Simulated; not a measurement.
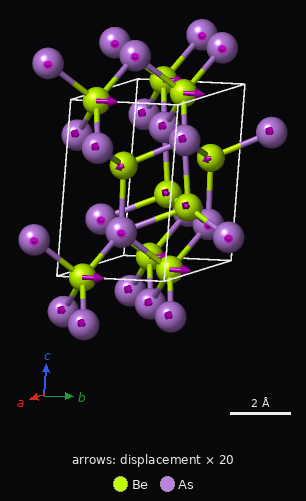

A relaxation of crystalline Be3As2 (a generated structure, set up in C2). The starting structure is drawn; purple arrows show the displacements (the part carried along by the change of the cell is left out), magnified 20 times.

The picture is a ball-and-stick view of the conventional cell (2 times the calculation's cell), seen slightly off an axis. Lengths and directions refer to the drawn axes.

Theory: DFT PBE, scalar-relativistic, plane waves, PAW. (plane-wave cutoff 420 eV; k-point mesh 10 × 10 × 6; occupations gaussian; smearing width 0.02 eV; no spin polarisation; cell relaxed at fixed volume; force threshold 0.01 eV/Å; at most 30 steps)

Describe the change and its energy.

Answer. The largest move relative to the cell is that of a Be atom, 0.039 Å along +b. By element the largest moves are Be 0.039 Å, As 0.017 Å. The drawn cell changes at constant volume: a 6.069 → 6.081 Å (+0.2 %), b 3.851 → 3.837 Å (−0.4 %), c 5.925 → 5.946 Å (+0.4 %), β 102.3° → 102.7°. Near-neighbour distances that change, for instance: As–Be 2.260 → 2.271 Å, As–Be 2.383 → 2.375 Å, As–Be 2.203 → 2.210 Å, As–Be 2.251 → 2.258 Å. Among the angles between lasting bonds that change: As–Be–As 144.2° → 146.7°, As–Be–As 114.5° → 112.3°. The space group stays C2 (No. 5). The energy falls by 2.4 meV per cell of the calculation in 4 accepted moves (5 points after the start). The largest force component goes from 0.091 to 0.0051 eV/Å. The pressure goes from 5.84 to 5.46 GPa. At 1 point the geometry stayed and the basis and grid were re-selected for the new cell (energy shift of less than 0.05 meV per cell of the calculation at most each time). Cost: 71 s on 1 thread of Intel(R) Xeon(R) 6975P-C (Granite Rapids) (shared host), peak memory 0.58 GiB.
